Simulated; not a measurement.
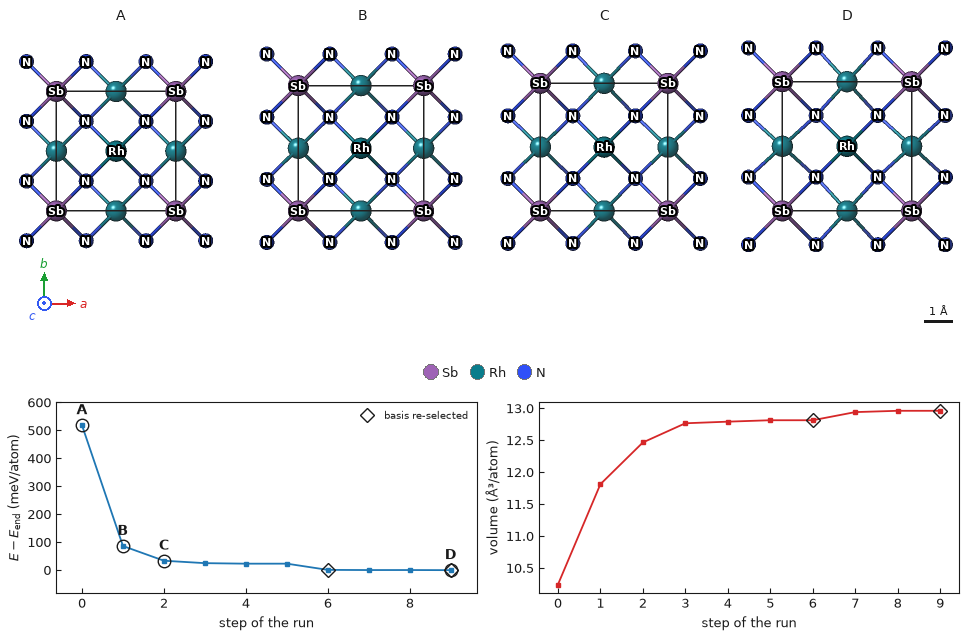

Frames of a relaxation of crystalline SbRh₃N₄ (built on the CdHg3Te4-215 type type), marked on the history of the run. A ball-and-stick model of the cell of the calculation, seen along the c axis.

These are results of DFT, PBEsol, plane waves, PAW, not measurements.

Input file:
```yaml
crystal:
  lattice:
    - [4.343233, 0.0, 0.0]
    - [0.0, 4.343233, 0.0]
    - [0.0, 0.0, 4.343233]
  atoms:
    - { symbol: Sb, position: [0.0, 0.0, 0.0] }
    - { symbol: Rh, position: [0.0, 0.5, 0.5] }
    - { symbol: Rh, position: [0.5, 0.0, 0.5] }
    - { symbol: Rh, position: [0.5, 0.5, 0.0] }
    - { symbol: "N", position: [0.24983411, 0.24983411, 0.24983411] }
    - { symbol: "N", position: [0.75016589, 0.75016589, 0.24983411] }
    - { symbol: "N", position: [0.24983411, 0.75016589, 0.75016589] }
    - { symbol: "N", position: [0.75016589, 0.24983411, 0.75016589] }
kpoints:
  mp_grid: { grid: [6, 6, 6] }
hamiltonian:
  xc: pbesol
scf:
  occupations: { method: fermi_dirac, width: 0.03 }
relax:
  f_tol: 0.01
  cell: {}
  max_steps: 120
```

Launched with:
```bash
dft run input.yaml --threads 4 --pin off --max-ram 4608MiB --backend cpu --events-out ev --progress --plain --runs-dir out
```

> Describe the path.

After 7 accepted moves (9 points after the start) the energy has fallen by 518 meV per atom. The largest force component goes from 0.51 to 0.00075 eV/Å. Pressure: 75.70 GPa at the start and 0.00 GPa at the end. At 2 points the geometry stayed and the basis and grid were re-selected for the new cell (energy shift of 22.2 meV per atom at most each time). The largest moves relative to the cell, 0.095 Å, are those of N5, N6, N7 and N8. N6 goes along [−1 −1 1]. Rh and Sb stay in place. The volume changes by +26.6 %, with a = b = c 4.343 → 4.698 Å (+8.2 %). Among the contacts that change: Sb1–N5 1.879 → 2.128 Å, Rh2–N5 1.881 → 2.005 Å. Bond angles that change, for instance: N5–Rh3–N8 109.5° → 104.4°, N5–Rh3–N6 109.4° → 112.1°, Sb1–N5–Rh2 109.5° → 106.9°. The space group stays P-43m (No. 215). The run took 39 s on 4 threads of Intel(R) Xeon(R) Processor @ 2.50GHz (Skylake/Cascade Lake), on a shared host, peak memory 0.48 GiB. Energy changes below include the shifts from bases selected anew. From step 0 to 1: volume +15.3 %, energy −432 meV per atom. From step 1 to 2: N atoms move most (0.02 Å), volume +5.5 %, energy −52.6 meV per atom. From step 2 to 9: N atoms move most (0.06 Å), volume +4.0 %, energy −33.7 meV per atom.

```csv
step,"E − E(0), meV/atom","largest force component, eV/Å","pressure, GPa","volume, Å³/atom",note
0,0.00,0.5076,75.70,10.241,
1,-432.11,0.4154,19.03,11.813,
2,-484.73,0.2911,5.15,12.467,
3,-493.41,0.1637,0.16,12.767,
4,-495.29,0.0101,0.40,12.793,
5,-495.26,0.0005,-0.01,12.815,
6,-517.49,0.0039,2.17,12.815,"same geometry, new basis"
7,-518.09,0.0054,0.26,12.942,
8,-518.06,0.0007,-0.01,12.963,
9,-518.46,0.0007,0.00,12.963,"same geometry, new basis"
```
